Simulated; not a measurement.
# PtS₂: electron bands

A single layer of PtS₂ with a hexagonal cell, 2.5 Å from its lowest to its highest nuclei; a = 3.541 Å in the plane. These bands were calculated with the PBE functional (a plane-wave cutoff of 420 eV and 6 × 6 × 1 k-points). Dots are the computed points. Zero is the top of the valence band.

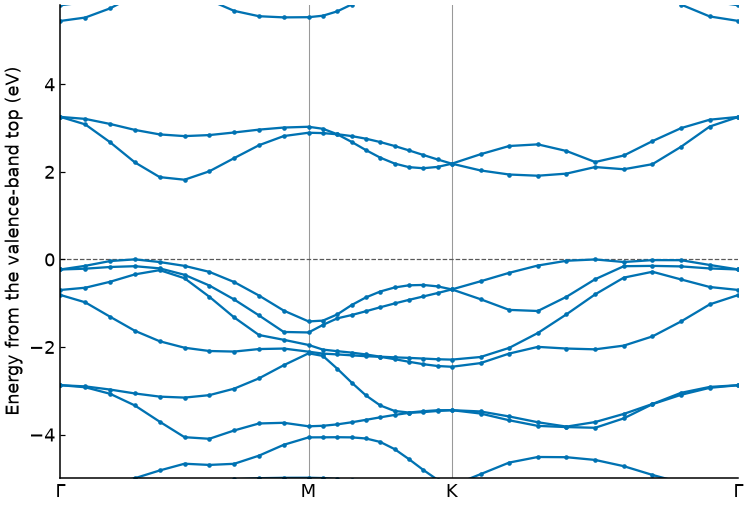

On the lines shown, the highest filled state is between Γ and M (about 30 % of the way from Γ), the lowest empty one between Γ and M (about 50 % of the way from Γ). The gap between them is 1.82 eV and indirect; the smallest vertical gap is 1.94 eV, between Γ and M (about 40 % of the way from Γ). Another maximum, between K and Γ (about 50 % of the way from K), lies only 2 meV lower. Gaps from PBE tend to fall short of measured ones, often by a third or more. Spin–orbit coupling is left out.

| point | highest filled (eV) | lowest empty (eV) | difference (eV) |
| --- | --- | --- | --- |
| Γ | −0.23 | 3.25 | 3.48 |
| M | −1.42 | 2.89 | 4.31 |
| K | −0.69 | 2.19 | 2.87 |

Run time: 2.7 s on 4 threads of Arm Neoverse V1, shared host (SCF and bands, PBE, PtS2, 3 atoms, k-mesh 6×6×1, cutoff 420 eV).
